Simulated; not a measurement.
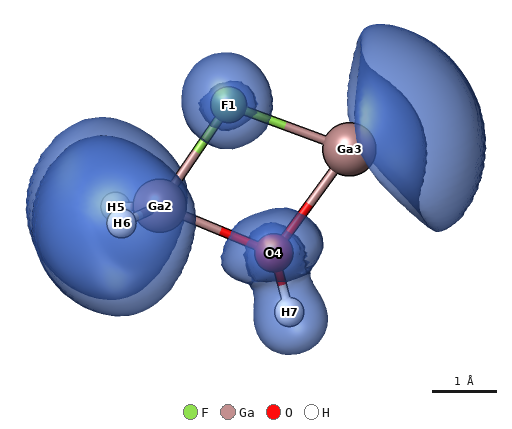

Figure 1: FGa$_{2}$H$_{3}$O. Isosurface of the ELF at 0.75 (blue), seen across its widest extent. Only the valence region is drawn (cores and ρ < 0.01 e/Å³ removed).

Geometry: r2SCAN-D4/def2-SVP.

Theory: isolated molecule in a Gaussian basis; Kohn-Sham density functional theory, functional PBE0.

Input

```
crystal:
  periodic: [false, false, false]
  atoms:
    - symbol: F
      position_ang: [-1.005714, 0.960705, 0.647011]
    - symbol: Ga
      position_ang: [-0.219848, -0.125142, -0.731462]
    - symbol: Ga
      position_ang: [0.571422, 1.967489, 1.423217]
    - symbol: O
      position_ang: [1.336524, 0.805626, -0.035022]
    - symbol: H
      position_ang: [-0.634277, 0.467407, -2.112250]
    - symbol: H
      position_ang: [-0.229104, -1.606518, -0.246892]
    - symbol: H
      position_ang: [2.250427, 0.718725, -0.333014]
basis:
  gaussian:
    orbitals: def2-TZVPD
hamiltonian:
  xc: {name: PBE0}
output: {forces: true, orbitals: {seedname: orbitals}}
```

Launched as:

```sh
dft run input.yaml --threads 2 --pin off --max-ram 4350MiB --events-out events.jsonl --progress --plain --runs-dir runs
```

Describe the localisation domains.

At this value the surface marks out two regions around hydrogen nuclei, one lobe on Ga, pointing away from the bonds (lone pairs), one region wrapped around F (its valence shell) and one joined region spread over several atoms (H, O), in which their bonds and any lone pairs are merged.

Values along some short contacts:
Ga–F (1.92 Å): the ELF peaks at about 0.85 in the valence shell of F, 0.5 Å from its nucleus, and is about 0.15 at the midpoint. Ga–O (1.94 Å): the ELF peaks at about 0.85 in the valence shell of O, 0.6 Å from its nucleus, and is about 0.25 at the midpoint.

The run behind this (7 atoms in its input) took 5.1 s on 2 threads of Intel Xeon 6975P-C (Granite Rapids). The host was shared with other jobs. The program was a development build.
